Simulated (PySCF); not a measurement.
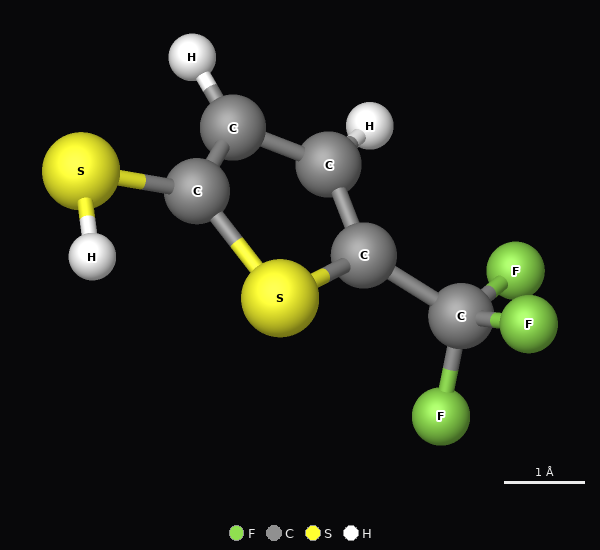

Fig. 1: The input geometry (ball-and-stick view, seen at a tilt). Bond lengths as drawn: C–C 1.36 to 1.48 Å, C–F 1.34 to 1.35 Å, C–H 1.07 Å, C–S 1.73 to 1.75 Å and H–S 1.33 Å.

# Excited-state calculation, with input and output: C5H3F3S2

The run: excited-state calculation of C5H3F3S2, SMILES FC(F)(F)c1ccc(S)s1. Method and program: TDDFT HCTH407/MINI, vertical, gas phase, core orbitals frozen in the response (PySCF 2.14.0).

The run did not end well. The geometry comes from this level: GFN2-xTB.

## The input
```
{"job": {"kind": "uv", "xc": "HCTH407", "basis": "MINI", "nstates": 25, "ntriplets": 5, "tda": false, "max_iter": 1, "scf": {"max_cycle": 90}}, "charge": 0, "multiplicity": 1}
F     -2.975598    -0.414614     0.361724
C     -2.128137     0.618229     0.259796
F     -2.341961     1.397210     1.337432
F     -2.534285     1.343317    -0.799958
C     -0.720985     0.161481     0.145070
C     -0.265375    -1.124359     0.136327
C      1.132668    -1.205161     0.013361
C      1.721816     0.024915    -0.069892
S      3.435835     0.331442    -0.230922
S      0.563719     1.312659     0.001594
H     -0.913184    -1.978261     0.215682
H      1.683936    -2.126128    -0.013423
H      3.337163     1.659757    -0.253111
```

The first line tells a small driver script what to run in PySCF; the rest is the geometry in Å.

Machine: 1 CPU thread, shared host.

Launch command:
```bash
OMP_NUM_THREADS=1 python <driver script> task.json out
```

## What the program printed
```
final grid: 130464 points
cycle   1  E = -1280.4833512973  dE =  1.586e+00  |g| = 7.265e-01  |ddm| = 6.334e+00
cycle   2  E = -1280.2728642642  dE =  2.105e-01  |g| = 1.109e+00  |ddm| = 2.950e+00
cycle   3  E = -1280.6460659481  dE = -3.732e-01  |g| = 2.505e-01  |ddm| = 2.044e+00
cycle   4  E = -1280.6682081642  dE = -2.214e-02  |g| = 4.361e-02  |ddm| = 5.190e-01
cycle   5  E = -1280.6683751473  dE = -1.670e-04  |g| = 3.905e-02  |ddm| = 1.372e-01
cycle   6  E = -1280.6689072686  dE = -5.321e-04  |g| = 5.759e-03  |ddm| = 7.724e-02
cycle   7  E = -1280.6689190187  dE = -1.175e-05  |g| = 1.952e-03  |ddm| = 1.586e-02
cycle   8  E = -1280.6689206439  dE = -1.625e-06  |g| = 3.659e-04  |ddm| = 5.068e-03
cycle   9  E = -1280.6689207096  dE = -6.579e-08  |g| = 1.037e-04  |ddm| = 1.094e-03
cycle  10  E = -1280.6689207137  dE = -4.063e-09  |g| = 1.710e-05  |ddm| = 2.283e-04
cycle  11  E = -1280.6689207138  dE = -1.100e-10  |g| = 7.280e-06  |ddm| = 5.277e-05
converged SCF energy = -1280.6689207138

Static polarisability (au): isotropic 58.765, principal 15.430 64.751 96.114

Singlet excitations
state   eV       nm        f      main configurations
  1   4.9216    251.9   0.24355   H->L 0.84
  2   5.4712    226.6   0.00042   H->L+1 0.99
  3   5.5951    221.6   0.00428   H-2->L 0.95
  4   5.8969    210.3   0.02261   H-3->L 0.61, H-6->L 0.25
  5   5.9382    208.8   0.00019   H-4->L 0.97
  6   6.1444    201.8   0.06670   H-1->L 0.56, H->L+2 0.33
  7   6.2654    197.9   0.00709   H-5->L 0.88
  8   6.4533    192.1   0.00052   H->L+3 0.93
  9   6.7999    182.3   0.00001   H-1->L+1 0.99
 10   7.0034    177.0   0.05750   H-8->L 0.60, H-6->L 0.17, H->L+2 0.09
 11   7.0713    175.3   0.00732   H-7->L 0.90
 12   7.1496    173.4   0.00512   H-9->L 0.82, H-2->L+1 0.13
 13   7.1635    173.1   0.00125   H-2->L+1 0.86, H-9->L 0.10
 14   7.2791    170.3   0.00020   H-3->L+1 0.96
 15   7.3010    169.8   0.17660   H-8->L 0.24, H->L+2 0.24, H-3->L+2 0.13
 16   7.5792    163.6   0.00105   H-4->L+1 0.98
 17   7.6460    162.2   0.00074   H-1->L+3 0.90, H-10->L 0.09
 18   7.7392    160.2   0.00023   H-5->L+1 0.28, H-6->L 0.26, H-3->L+2 0.12
 19   7.7446    160.1   0.00294   H-5->L+1 0.63, H-6->L 0.15
 20   7.8504    157.9   0.00288   H-2->L+2 0.93
 21   7.8740    157.5   0.01927   H-10->L 0.69, H->L+4 0.08, H-1->L+3 0.08
 22   7.9139    156.7   0.00042   H-6->L+1 0.50, H->L+4 0.44
 23   8.0160    154.7   0.00728   H->L+5 0.80, H-10->L 0.09
 24   8.1183    152.7   0.00044   H-2->L+3 0.79
 25   8.1429    152.3   0.01333   H-6->L+1 0.36, H->L+4 0.29, H-2->L+3 0.11

Triplet excitations (Tamm-Dancoff, eV): 3.2629 4.6440 5.1915 5.2538 5.4791
```

## Outcome

```tsv
quantity	value
outcome	not converged
total energy	−1280.668921 hartree
HOMO	−7.64 eV
LUMO	−3.94 eV
dipole moment	2.01 D
mean polarisability	58.77 a.u.
lowest singlet excitation	4.92 eV
wall time	8.2 s
peak memory	0.38 GiB
```

## What went wrong

Some settings of this run were drawn to be unusual or wrong. The run did not converge. At least one of its steps failed, so the values that rest on that step are not results. Checks after the run noted: response equations did not converge.

Hardware: one thread of Arm Neoverse V2. The machine was shared with other jobs.
